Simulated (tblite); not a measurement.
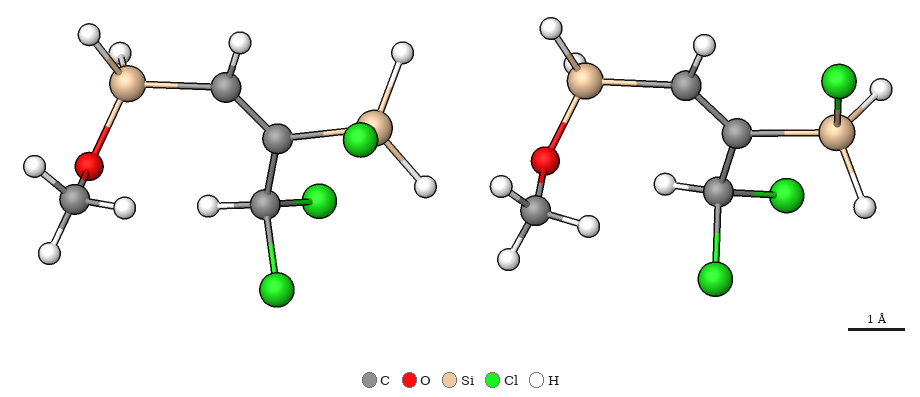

Two geometries of C$_{4}$H$_{9}$Cl$_{3}$OSi$_{2}$, drawn at one scale. One is the start of a relaxation, the other its converged end. The picture is a ball-and-stick view, seen at a tilt.

Level of theory: tblite 0.8.0, GFN2-xTB geometry optimisation, gas phase. 

### Which of the two is the end point?

The right one is the relaxed one. After 159 geometry steps the energy has fallen by 0.420 eV. The largest move after the best rigid fit is that of a Cl atom, 1.13 Å. By element the largest moves are Cl 1.13 Å, H 1.00 Å, C 0.26 Å, O 0.14 Å, Si 0.11 Å. Near-neighbour distances that change, for instance: Cl–Si 3.468 → 3.189 Å, C–Si 1.836 → 1.899 Å, C–C 1.370 → 1.335 Å, Cl–Si 2.050 → 2.015 Å. Bond angles that change, for instance: C–O–Si 119.1° → 130.4°, O–Si–H 109.1° → 98.7°, Si–C–H 110.4° → 116.2°. Among other motions, groups turn about C–Si by about 40°.

Run time: the GFN2-xTB geometry optimisation behind this (19 atoms in its input) took 3.9 s (wall time) on one thread of Arm Neoverse N1, with a peak memory of 0.18 GiB. The host was shared with other jobs.
